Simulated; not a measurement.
# Density of states of amorphous 62In₂O₃-38SiO₂ (mol %)

Amorphous 62In₂O₃-38SiO₂ (mol %). The cell has 89 atoms. It was melted and quenched with a classical force field, with Sc in place of In, then relaxed with the functional used here. An r²SCAN calculation by the program (a plane-wave cutoff of 500 eV and the Γ point alone). The curves show what each element contributes.

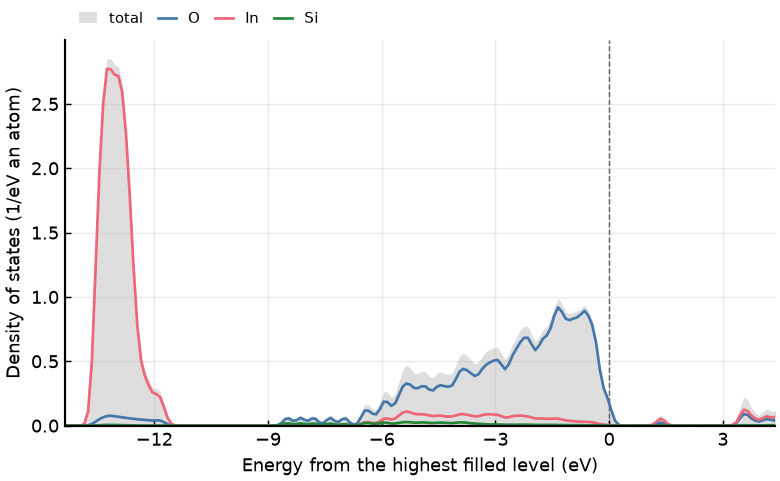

Filled and empty levels are 1.4 eV apart. Only the Γ point was run; other k-points may narrow this a little. The uppermost 1.5 eV of filled states are almost all O p. From −13.8 to −11.5 eV lie the In d states, 10 electrons an atom; r²SCAN puts them too high, by one to three eV. The lone peak at 1.4 eV is a single level: the Γ point catches only the bottom of that band, and more k-points would fill the empty stretch above it. r²SCAN as a rule gives too small a gap. Spin–orbit coupling is left out. This cell is one sample of the disorder; single levels at the edges of the gap, and with them its width, differ from sample to sample.

Measured cost: 54 s on 4 threads of Arm Neoverse V2, shared host (SCF and DOS, r2SCAN, In26Si8O55, 89 atoms, k-mesh 1×1×1, cutoff 500 eV).
